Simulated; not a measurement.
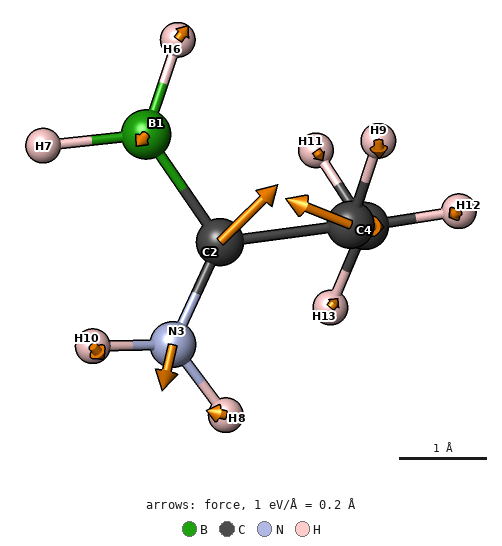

Starting geometry of C$_{3}$H$_{8}$BN with the computed forces as orange arrows. Style: ball-and-stick. Shown at a tilt.

The run was meant to prepare an end point of a later path (hydrogen shift) calculation, from a guessed geometry; whether the relaxed structure still is that end point isn't judged here.

Theory: UKS PBE/6-31G. (collinear spin; force threshold 0.02 eV/Å; at most 50 steps)

### What follows when this structure is relaxed?

It isn't relaxed: the largest force vector, on a C atom, is 4.82 eV/Å. The final displacements have little in common with the starting forces (cosine between the two patterns 0.15). The atom that moves furthest after the best rigid fit is an H atom (1.53 Å). Largest moves by element: H 1.53 Å, C 1.02 Å, B 0.45 Å, N 0.28 Å. Near-neighbour distances that change, for instance: C–C 1.577 → 1.386 Å, C–N 1.311 → 1.393 Å, C–H 1.141 → 1.092 Å, B–H 1.165 → 1.205 Å. Among the angles between lasting bonds that change: C–C–C 110.3° → 123.9°, C–C–H 106.1° → 117.3°, H–N–H 126.5° → 117.9°. After 23 accepted moves (28 points after the start) the energy has fallen by 2.352 eV. Largest force component: 3.6 eV/Å at the start, 0.015 eV/Å at the end. The line search rejected the trial steps at points 13, 16, 17, 20, 23 of the run, counted from 0. The forces were under the threshold at step 18 (counted from 0), but the run went on from there.

Timing: the PBE/6-31G relaxation behind this (13 atoms in its input) needed 2.4 min of wall time on one thread of Arm Neoverse V1, with a peak memory of 0.17 GiB. The command was `dft run input.yaml --threads 1 --pin off --max-ram 2048MiB --backend cpu --events-out ev --progress --plain --runs-dir out`. The host was shared, so the time is rough. The program was a development build.
